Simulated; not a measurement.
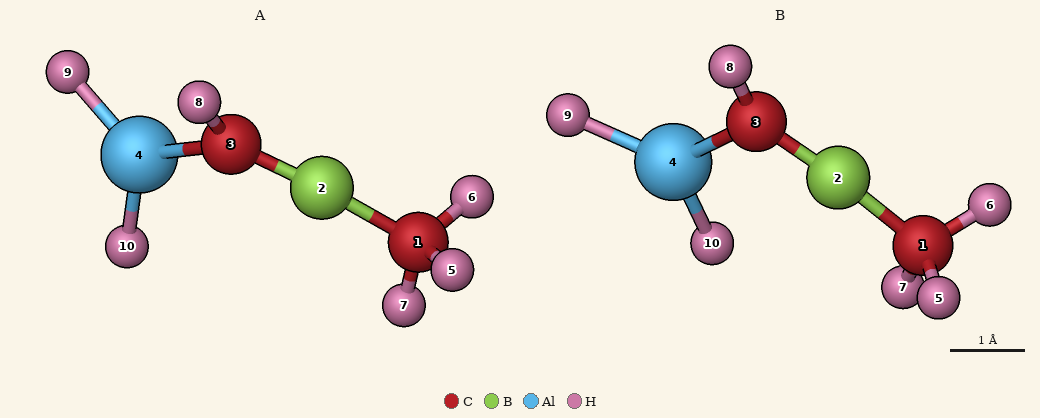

Two geometries of C$_{2}$H$_{6}$AlB, drawn at one scale. One is the start of a relaxation, the other its converged end. The picture is a ball-and-stick view, seen from a free direction.

All numbers below come from an electronic-structure code, RKS PBE0-D4/def2-TZVP. Settings: force threshold 0.005 eV/Å; at most 200 steps.

Question: Which one is relaxed?

Answer: Structure B is the relaxed one. Over 16 accepted moves (17 points after the start) the energy falls by 24.2 kJ/mol. The largest force component goes from 0.74 to 0.0014 eV/Å. The line search rejected the trial step at point 16 of the run, counted from 0. The largest move after the best rigid fit is that of H10, 0.89 Å. Largest moves by element: H 0.89 Å, C 0.32 Å, Al 0.23 Å, B 0.15 Å. Some distances before and after: C3–Al4 1.959 → 1.918 Å, Al4–H10 1.556 → 1.592 Å, Al4–H9 1.555 → 1.586 Å, C1–B2 1.544 → 1.527 Å. Bond angles that change, for instance: B2–C3–Al4 118.0° → 102.9°, H9–Al4–H10 111.2° → 120.9°, Al4–C3–H8 110.6° → 118.8°. Among other motions, groups turn about C3–Al4 by about 35°. Cost: 69 s on 2 threads of Arm Neoverse V1, on a shared host.
